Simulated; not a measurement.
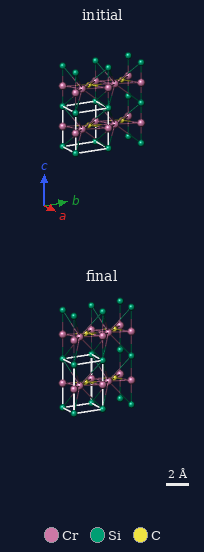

The structure of a crystal of Cr2SiC (a generated structure, set up in P-6m2) (coarse preliminary run) before (top) and after (bottom) a relaxation, at one scale.

A ball-and-stick model of the cell of the calculation, repeated 1 × 2 × 2 with one cell outlined, seen slightly off an axis.

Level of theory: DFT PBE, scalar-relativistic, plane waves, PAW.

Input
```yaml
crystal:
  lattice:
    - [4.32736656, 0.0, 0.0]
    - [-2.16368328, 3.74760937, 0.0]
    - [0.0, 0.0, 3.75414309]
  atoms:
    - { symbol: Cr, position: [0.0, 0.0, 0.5], spin: -3.0 }
    - { symbol: Cr, position: [0.66666667, 0.33333333, 0.5], spin: -3.0 }
    - { symbol: Si, position: [0.0, 0.0, 0.0] }
    - { symbol: C, position: [0.33333333, 0.66666667, 0.5] }
basis:
  ecutwfc: 420
kpoints:
  mp_grid: { grid: [6, 6, 4] }
hamiltonian:
  xc: pbe
scf:
  occupations: { method: gaussian, width: 0.1 }
  lower_state_search: "off"
output:
  forces: true
  stress: true
  eigenvalues: true
  populations: true
magnetization:
  spin_polarized: true
relax:
  adjacent_minimum: "off"
  f_tol: 0.04
  max_steps: 70
  cell: { stress_tol: 0.4 }
```

Launched with:
```bash
dft run input.yaml --threads 1 --pin off --max-ram 2560MiB --backend cpu --events-out ev --progress --plain --runs-dir out
```

Q: Summarise the run.

A: Over 8 accepted moves (10 points after the start) the energy falls by 1234 meV per atom. All forces vanish by symmetry, so only the cell relaxes. Pressure: 5.52 GPa at the start and 0.01 GPa at the end. The SCF was repeated twice at an unchanged geometry on a basis and grid sized afresh for the cell, which shifted the energy by 12.7 meV per atom at most. The atoms keep their places relative to the cell (all moves are under 0.005 Å). Cell: a = b 4.327 → 3.788 Å (−12.5 %), c 3.754 → 4.534 Å (+20.8 %). Volume −7.5 %. Among the contacts that change: Cr1–Si3 1.877 → 2.267 Å, Cr1–C4 2.498 → 2.187 Å, Cr1–Cr2 2.498 → 2.187 Å, Cr2–Si3 3.125 → 3.150 Å. The space group stays P-6m2 (No. 187). The program noted that the starting moments weren't kept. Cost: 110 s on 1 thread of Arm Neoverse V1 (shared host), peak memory 0.37 GiB.

Limits of the set-up: the k-point mesh is coarse for a cell with partly filled bands.
